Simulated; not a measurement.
# AlTl2Ga4B3N10: random occupations of a lattice, part 2 of 4

Aim: for AlTl2Ga4B3N10, see how the arrangement of the elements on one lattice changes energy, volume and gap.

DFT PBE, scalar-relativistic, plane waves, PAW. Earlier steps stand in the parts before.

### Step 3. The log goes on: elements placed on the zinc blende lattice at random

The log, continued:

```text
relax step  23: F+E_penalty+E_count = -42868.50852779 eV  Δ(F+E_penalty+E_count) = -2.850e-3 eV  max|allowed force component| = 4.700e-2 eV/Å  Δτ_max = 0.0109 Å  P = +0.071 GPa  Ω = 234.296 Å³  energy of the carried Pulay correction = -1.149e-1 eV  (6 SCF iters, dr2 threshold 3.53e-7 eV, accepted)
relax step  24: F+E_penalty+E_count = -42868.50977672 eV  Δ(F+E_penalty+E_count) = -1.249e-3 eV  max|allowed force component| = 3.499e-2 eV/Å  Δτ_max = 0.0130 Å  P = +0.045 GPa  Ω = 234.185 Å³  energy of the carried Pulay correction = -1.145e-1 eV  (7 SCF iters, dr2 threshold 1.38e-7 eV, accepted)
relax step  25: F+E_penalty+E_count = -42868.51529333 eV  Δ(F+E_penalty+E_count) = -5.517e-3 eV  max|allowed force component| = 7.834e-2 eV/Å  Δτ_max = 0.0771 Å  P = -0.034 GPa  Ω = 233.417 Å³  energy of the carried Pulay correction = -1.123e-1 eV  (11 SCF iters, accepted)
relax step  26: F+E_penalty+E_count = -42868.51806694 eV  Δ(F+E_penalty+E_count) = -2.774e-3 eV  max|allowed force component| = 7.851e-2 eV/Å  Δτ_max = 0.0374 Å  P = -0.037 GPa  Ω = 233.011 Å³  energy of the carried Pulay correction = -1.111e-1 eV  (7 SCF iters, dr2 threshold 3.84e-7 eV, accepted)
relax step  27: F+E_penalty+E_count = -42868.51941091 eV  Δ(F+E_penalty+E_count) = -1.344e-3 eV  max|allowed force component| = 4.197e-2 eV/Å  Δτ_max = 0.0166 Å  P = -0.063 GPa  Ω = 233.049 Å³  energy of the carried Pulay correction = -1.112e-1 eV  (6 SCF iters, dr2 threshold 3.85e-7 eV, accepted)
relax step  28: F+E_penalty+E_count = -42868.52046051 eV  Δ(F+E_penalty+E_count) = -1.050e-3 eV  max|allowed force component| = 2.759e-2 eV/Å  Δτ_max = 0.0129 Å  P = -0.000 GPa  Ω = 232.829 Å³  energy of the carried Pulay correction = -1.105e-1 eV  (7 SCF iters, dr2 threshold 1.10e-7 eV, accepted)
relax step  29: F+E_penalty+E_count = -42868.80469736 eV  Δ(F+E_penalty+E_count) = -2.842e-1 eV  max|allowed force component| = 3.082e-2 eV/Å  Δτ_max = 0.0000 Å  P = +1.450 GPa  Ω = 232.829 Å³  stress off target by 2.43e0 GPa  SCF on the basis re-selected at this cell (its energy is not comparable with the rows above)  (7 SCF iters)
relax step  30: F+E_penalty+E_count = -42868.80180856 eV  Δ(F+E_penalty+E_count) = +2.889e-3 eV  max|allowed force component| = 2.335e-1 eV/Å  Δτ_max = 0.0391 Å  P = -0.864 GPa  Ω = 237.865 Å³  energy of the carried Pulay correction = -1.651e-2 eV  (8 SCF iters, dr2 threshold 2.00e-6 eV, accepted)
relax step  31: F+E_penalty+E_count = -42868.81732089 eV  Δ(F+E_penalty+E_count) = -1.551e-2 eV  max|allowed force component| = 5.744e-2 eV/Å  Δτ_max = 0.0160 Å  P = +0.069 GPa  Ω = 236.539 Å³  energy of the carried Pulay correction = -1.201e-2 eV  (6 SCF iters, dr2 threshold 2.00e-6 eV, accepted)
relax step  32: F+E_penalty+E_count = -42868.81657154 eV  Δ(F+E_penalty+E_count) = +7.494e-4 eV  max|allowed force component| = 1.060e-1 eV/Å  Δτ_max = 0.0276 Å  P = +0.084 GPa  Ω = 236.767 Å³  energy of the carried Pulay correction = -1.277e-2 eV  (8 SCF iters, dr2 threshold 2.06e-7 eV, accepted)
relax step  33: F+E_penalty+E_count = -42868.81819165 eV  Δ(F+E_penalty+E_count) = -1.620e-3 eV  max|allowed force component| = 3.179e-2 eV/Å  Δτ_max = 0.0117 Å  P = +0.009 GPa  Ω = 236.765 Å³  energy of the carried Pulay correction = -1.275e-2 eV  (6 SCF iters, dr2 threshold 7.02e-7 eV, accepted)
iter 1 solved again at ethr=7.77e-8 eV; its pass at ethr=3.10e-3 eV (dr2=1.09e-4 eV) is discarded
SCF iter   1: F=—  HF=-42868.829920 eV  |F-HF|=—  |Δ(HF+E_count)|=         —  Δρ=2.74e-4  dr2=8.06e-6  ethr=7.77e-8  ⟨swp⟩=3.9  Hψ=5528  notcnv=0
preconditioner: auto → Resta (q_TF=auto, 2.500 Å⁻¹)  ε∞=4.8  [insulator: Δε(μ)=0.701 eV  Ē_g=14.707 eV  σ=0.100 eV  W_gap=1.00  n_scr=66 (ndim 8)  ℏωp=28.6 eV  f_vac=0.014  D(μ)=0.00/eV (n_scr^D=0)  ε∞_Penn≈4.8]
SCF iter   2: F=—  HF=-42868.831081 eV  |F-HF|=—  |Δ(HF+E_count)|=   1.16e-3  Δρ=1.39e-4  dr2=2.24e-6  ethr=5.76e-9  ⟨swp⟩=2.0  Hψ=1232  notcnv=0
SCF iter   3: F=—  HF=-42868.831527 eV  |F-HF|=—  |Δ(HF+E_count)|=   4.46e-4  Δρ=3.32e-5  dr2=1.99e-7  ethr=1.60e-9  ⟨swp⟩=2.0  Hψ=1350  notcnv=0
SCF iter   4: F=—  HF=-42868.831551 eV  |F-HF|=—  |Δ(HF+E_count)|=   2.43e-5  Δρ=3.11e-6  dr2=1.45e-8  ethr=1.42e-10  ⟨swp⟩=2.0  Hψ=1440  notcnv=0
SCF iter   5: F=-42868.831551 eV  HF=-42868.831551 eV  |F-HF|=3.73e-8  |Δ(HF+E_count)|=   1.30e-8  Δρ=1.58e-6  dr2=2.93e-9  ethr=5.14e-12  ⟨swp⟩=7.0  Hψ=3196  notcnv=0
SCF 34 converged in 5 iterations: F = -42868.831551 eV  dr2 = 2.93e-9
relax step  34: F+E_penalty+E_count = -42868.83155093 eV  Δ(F+E_penalty+E_count) = -1.336e-2 eV  max|allowed force component| = 3.213e-2 eV/Å  Δτ_max = 0.0000 Å  P = +0.021 GPa  Ω = 236.765 Å³  stress off target by 9.92e-2 GPa  SCF on the basis re-selected at this cell (its energy is not comparable with the rows above)  (5 SCF iters)
basis re-selected at this cell: Δ(F+E_penalty+E_count) = -1.336e-2 eV, ΔP = +0.012 GPa vs the last step (what re-selecting the basis moved, of the pressure what is left beyond the Pulay correction that the steps carried, after the strain that the cell walked since its last selection, with what the two solves' SCF thresholds leave and, on support functions, any second-order correction that the steps lacked; it is no measure of the basis error at this ecutwfc). This SCF's stress stands 9.92e-2 GPa from its target on what of the cell is left free (relax.cell.stress_tol is 3.00e-1 GPa) and its largest allowed force component is 3.21e-2 eV/Å (relax.f_tol is 4.00e-2 eV/Å): within both
SCF converged after 5 iterations
Free energy (F): -42868.831551 eV
Harris-Foulkes:  -42868.831551 eV  (|F-HF|=3.73e-8)
Internal energy: -42868.831551 eV  (E = F + TS)
E sigma→0 (E₀):  -42868.831551 eV
Entropy (-TS):   -0.000000 eV (-0.000 meV/atom)
Fermi energy:    9.128596 eV
--- Per-component energies (eV) ---
  E_band       = -73.244876
  E_kinetic    = 2612.717197
  E_local      = -12559.781215  (includes V_loc(G=0)·N_el)
  E_nonlocal   = 2851.816152
  E_hartree    = 5437.006635
  E_xc         = -1463.454164
  E_vxc        = -1410.421789  (∫ρ·V_xc dr)
  E_paw        = -30289.843460  (= ΣΔE_a)
  E_vpaw       = -2441.588849  (= ΣTr[D̂ρ^β])
  E_aug_tail   = 0.000636  (compensation charges beyond the density's cutoff)
  E_ewald      = -9457.293332
  E_smearing   = -0.000000  (= −TS)
  E_closure    = 0.000000  (closes the sum)
  Σ components = -42868.831551   (vs F -42868.831551, Δ=0.00e0)
--- Forces (eV/Å), atoms counted from 1 ---
  atom   1  B      0.00824482    -0.00629119     0.01417843
  atom   2  B      0.01153644    -0.00457723     0.00498959
  atom   3  B     -0.01305736     0.03212901    -0.00007874
  atom   4  N     -0.00063923    -0.01502073    -0.01349352
  atom   5  N      0.00126239    -0.00057814     0.00135504
  atom   6  N     -0.00797512    -0.00087484    -0.00739409
  atom   7  N     -0.00030432    -0.00287706    -0.00104810
  atom   8  N      0.00723705    -0.01205056     0.00525005
  atom   9  N      0.00044209    -0.00167825     0.00723488
  atom  10  N     -0.01537970    -0.00619779     0.01417868
  atom  11  N     -0.00064677    -0.00085518    -0.00282541
  atom  12  N     -0.00501348     0.00053552    -0.00467015
  atom  13  N      0.00054906    -0.00020452     0.00604448
  atom  14  Al     0.00244201     0.01578802    -0.02507278
  atom  15  Ga     0.00488324     0.00891359     0.00880718
  atom  16  Ga     0.00091274    -0.00366169    -0.00535429
  atom  17  Ga     0.00726402     0.00582285    -0.00027556
  atom  18  Ga     0.00624362    -0.00402941    -0.00267567
  atom  19  Tl    -0.00338775    -0.00539616     0.00288481
  atom  20  Tl    -0.00459793     0.00110424    -0.00205332
  max |Σ_I F_I| component: 1.85e-5 eV/Å
--- Stress (GPa, compression-positive) ---
        0.010621       0.006593       0.049005
        0.006603       0.034702       0.054890
        0.049031       0.054892       0.018436
  P = ⅓ Tr σ = 0.0213 GPa (0.213 kbar)
--- Band table (eV; the first three rows and the last of 9) ---
  k-point 0: bands = ["-8.2867", "-7.4270", "-6.9628", "-6.7267", "-6.6759", "-6.4838", "-6.4216", "-6.0870", "-6.0272", "-5.9153", "-5.4903", "-5.4626", "-5.3991", "-5.3586", "-5.3368", "-5.2923", "-5.2302", "-5.2063", "-5.1643", "-5.1465", "-5.1100", "-5.0746", "-4.9480", "-4.8894", "-4.8526", "-4.7186", "-4.4044", "-4.3255", "-3.9849", "-3.1953", "-2.4547", "-2.3548", "-2.2858", "-2.2041", "-2.0864", "-1.9691", "-1.9273", "-1.8493", "-1.6523", "-1.3674", "0.3881", "1.2539", "1.5896", "1.8485", "2.2142", "2.5470", "2.7970", "2.9211", "3.2060", "3.6202", "4.1437", "4.4741", "4.6963", "4.8990", "5.0118", "5.2307", "5.5046", "5.7446", "6.1162", "6.3616", "6.5139", "6.8191", "6.9691", "7.2033", "7.3508", "7.5717", "7.7579", "8.0843", "8.3499", "8.6539", "9.4786", "10.9536", "11.3969", "11.9561", "12.4665", "13.0829", "13.5184", "13.9226", "14.1100", "14.2847", "14.3671", "14.8515", "14.9222", "15.2325", "15.4083", "15.9676", "16.3812", "16.6984", "17.1831", "17.3745"]
  k-point 1: bands = ["-8.0898", "-7.3042", "-6.9231", "-6.7768", "-6.7080", "-6.5118", "-6.4693", "-6.1179", "-6.0402", "-5.9427", "-5.4899", "-5.4886", "-5.3796", "-5.3508", "-5.3374", "-5.2841", "-5.2600", "-5.2119", "-5.1862", "-5.1442", "-5.1261", "-5.0841", "-4.9978", "-4.8956", "-4.8314", "-4.7350", "-4.5324", "-4.3349", "-4.0380", "-3.4511", "-2.4898", "-2.3731", "-2.2810", "-2.2554", "-2.1791", "-1.9736", "-1.9611", "-1.8705", "-1.7409", "-1.4527", "1.1518", "1.5817", "1.6976", "2.2008", "2.4530", "2.5278", "2.7772", "3.0551", "3.5579", "3.7515", "4.0754", "4.2715", "4.5793", "4.6784", "5.0804", "5.3289", "5.4010", "5.7068", "5.7785", "6.1870", "6.4238", "6.6207", "6.8156", "6.9178", "7.1427", "7.3809", "7.5211", "8.0478", "8.2506", "8.7773", "10.2421", "11.3070", "11.6877", "12.1607", "12.6069", "12.8990", "13.5459", "13.7146", "14.0705", "14.3414", "14.6680", "14.8377", "15.0364", "15.2404", "15.5085", "15.8850", "15.9214", "16.3309", "16.8660", "17.0797"]
  k-point 2: bands = ["-8.0961", "-7.2836", "-6.9058", "-6.8094", "-6.6982", "-6.5163", "-6.4642", "-6.1442", "-6.0435", "-5.9230", "-5.4920", "-5.4884", "-5.3798", "-5.3466", "-5.3392", "-5.2945", "-5.2467", "-5.2054", "-5.1830", "-5.1488", "-5.1161", "-5.1125", "-4.9892", "-4.9040", "-4.8331", "-4.7426", "-4.5337", "-4.3285", "-4.0223", "-3.4538", "-2.4795", "-2.3791", "-2.2865", "-2.2518", "-2.1886", "-1.9658", "-1.9303", "-1.8526", "-1.7657", "-1.4646", "1.2109", "1.4078", "1.8917", "1.9897", "2.2685", "2.6811", "2.8690", "3.1968", "3.5407", "3.7707", "4.0188", "4.3913", "4.4959", "4.7641", "4.9136", "5.2473", "5.4913", "5.6090", "5.9788", "6.1097", "6.3170", "6.5886", "6.7442", "7.0632", "7.2173", "7.4160", "7.5703", "7.9646", "8.2375", "8.7468", "10.2913", "11.3005", "11.7964", "11.9775", "12.4625", "13.1944", "13.4561", "13.6509", "14.1083", "14.3645", "14.5816", "14.6567", "15.0300", "15.3420", "15.6647", "15.8246", "16.0313", "16.4256", "16.7839", "17.0951"]
  k-point 8: bands = ["-8.0092", "-7.3002", "-6.8775", "-6.7921", "-6.7252", "-6.5329", "-6.4667", "-6.1639", "-6.0388", "-5.9208", "-5.4971", "-5.4893", "-5.3841", "-5.3526", "-5.3230", "-5.2960", "-5.2662", "-5.2113", "-5.1919", "-5.1303", "-5.1108", "-5.0768", "-5.0110", "-4.8968", "-4.8338", "-4.7725", "-4.5063", "-4.3851", "-4.1523", "-3.4734", "-2.4343", "-2.4044", "-2.2865", "-2.2361", "-2.1986", "-1.9755", "-1.9349", "-1.8872", "-1.7806", "-1.5783", "1.2865", "1.4680", "1.6896", "2.2235", "2.5209", "2.7166", "2.8426", "3.3294", "3.4981", "3.8097", "4.1173", "4.4073", "4.5830", "4.7807", "5.0858", "5.3527", "5.4862", "5.6000", "5.9587", "6.1219", "6.3292", "6.6218", "6.7766", "6.9233", "7.0673", "7.3151", "7.5165", "7.9372", "8.0169", "8.5752", "10.5831", "11.1085", "11.8108", "11.9845", "12.8253", "13.0123", "13.2584", "13.6089", "13.7731", "14.1037", "14.3357", "14.6406", "15.2115", "15.3246", "15.7152", "15.8698", "16.1513", "16.4484", "16.8620", "17.0262"]
--- Relaxed structure (32 steps of the walk, 28 accepted, 2 SCFs on fresh bases) ---
  F+E_penalty+E_count = -42868.83155093 eV   max|allowed force component| = 3.213e-2 eV/Å   (the final SCF, on the basis selected at the relaxed cell)
  cell:  # Å, volume = 236.7652 Å³
    - [2.3910043079318455, 2.538531582665665, 4.705941770516193]
    - [-2.1758048476749434, -2.096763945507229, 4.377458221808523]
    - [6.8345365418351465, -4.455376562244023, 2.2113657746946376]
  atoms:
    - { symbol: B, position: [0.3109462243472806, 0.016108980669447825, 0.5251903940443947] }
    - { symbol: B, position: [0.8787649338775774, 1.0248508510404166, 0.03434194915451205] }
    - { symbol: B, position: [0.7122645229738234, 1.0390482729431119, 0.37117707905682834] }
    - { symbol: N, position: [0.584014453655309, 0.929512566462005, 0.5406270547389904] }
    - { symbol: N, position: [0.49435955382084984, 0.37352937471720316, 0.8119500668151656] }
    - { symbol: N, position: [0.9220015038420262, 0.9072223756556723, 0.8725988448083233] }
    - { symbol: N, position: [0.37343109144841513, 0.8787290126599079, 0.004568338663133406] }
    - { symbol: N, position: [0.7868209733265972, 0.9003126210703789, 0.20680631786360415] }
    - { symbol: N, position: [0.6749870894641805, 0.3267427014997894, 0.37135738563749193] }
    - { symbol: N, position: [0.24243469687781355, 0.8629733130973982, 0.4241001357479416] }
    - { symbol: N, position: [0.16291974423631178, 0.3026505027338776, 0.566955978550112] }
    - { symbol: N, position: [0.8414885123825842, 0.31930180113607376, 0.02895828076234787] }
    - { symbol: N, position: [0.24830853714863477, 0.3978946148434113, 0.2111301669206328] }
    - { symbol: Al, position: [0.32034338200323637, 0.5024551666960495, 0.39587030454568967] }
    - { symbol: Ga, position: [0.6044358904025493, 0.9995946752851992, 0.8217155716659762] }
    - { symbol: Ga, position: [0.35831461492534356, 1.0116799193278667, 0.20656686521049086] }
    - { symbol: Ga, position: [0.4887582426232474, 0.5062414856375214, 0.016450651603149694] }
    - { symbol: Ga, position: [0.8950351479113908, 0.49921329569521716, 0.20001960343225886] }
    - { symbol: Tl, position: [0.09942563477972743, 0.4823489881710236, 0.8140760149102693] }
    - { symbol: Tl, position: [0.7446325430531039, 0.47581289045842756, 0.5826280810686878] }
```

It took 4.2 min on 4 threads of Arm Neoverse V2, shared host; peak memory 0.77 GiB.

Relaxation path, one in 2:

| step | energy from step 1 (eV/cell) | largest force component (eV/Å) | pressure (GPa) | volume (Å³) |
| --- | --- | --- | --- | --- |
| 1 | 0.0000 | 11.8509 | 40.32 | 198.46 |
| 3 | -12.0913 | 3.1276 | 5.69 | 211.44 |
| 5 | -13.7084 | 1.0735 | 2.69 | 215.50 |
| 7 | -14.0686 | 0.6979 | -0.65 | 223.80 |
| 9 | -14.4107 | 0.6805 | -0.63 | 227.51 |
| 11 | -14.4953 | 0.2595 | 0.04 | 226.82 |
| 13x | -14.4734 | 1.1858 | 0.77 | 227.44 |
| 15 | -14.5691 | 0.2010 | 0.05 | 229.34 |
| 17 | -14.6069 | 0.5442 | 0.36 | 235.07 |
| 19x | -14.4552 | 1.7767 | 0.20 | 234.64 |
| 21 | -14.6555 | 0.1680 | 0.36 | 233.73 |
| 23 | -14.6636 | 0.0470 | 0.07 | 234.30 |
| 25 | -14.6704 | 0.0783 | -0.03 | 233.42 |
| 27 | -14.6745 | 0.0420 | -0.06 | 233.05 |
| 29 | -14.9598 | 0.0308 | 1.45 | 232.83 |
| 31 | -14.9724 | 0.0574 | 0.07 | 236.54 |
| 33 | -14.9733 | 0.0318 | 0.01 | 236.77 |
| 34 | -14.9866 | 0.0321 | 0.02 | 236.77 |

Step 1 is the start. Steps 29, 34 repeat the geometry before on a plane-wave basis chosen anew for that cell, so the energy can jump there without any move; the table keeps such jumps. 4 steps were tried and not accepted (10, 13, 18, 19; marked x where the table lists them).

| input's cell | before | after | change |
| --- | --- | --- | --- |
| a (Å) | 5.264 | 5.857 | +11.3 % |
| b (Å) | 5.264 | 5.319 | +1.1 % |
| c (Å) | 8.040 | 8.453 | +5.1 % |
| α (°) | 83.74 | 84.70 | +0.97° |
| β (°) | 70.89 | 71.83 | +0.94° |
| γ (°) | 70.53 | 71.13 | +0.60° |
| volume (Å³/atom) | 9.92 | 11.84 | +19.3 % |

The atom that moved most is B1, by 0.77 Å, apart from the change of the cell.

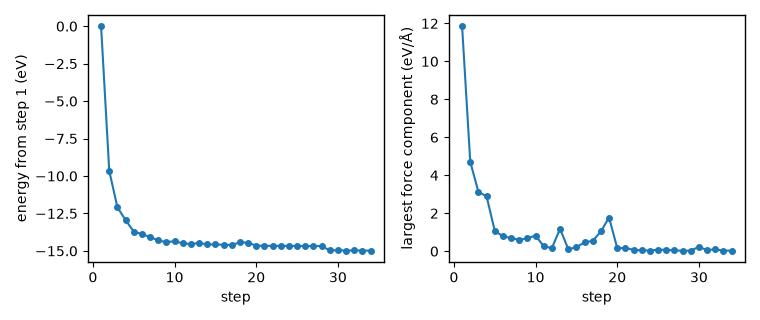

How energy and force went from step to step.

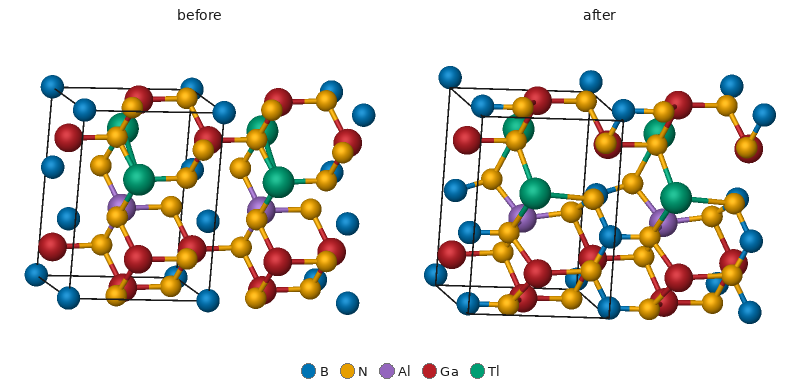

Before and after, at one scale, seen slightly off an axis. 1×2×1 cells are drawn; atoms on the faces stand again on the opposite ones.

(Part 2 of 4 ends here.)
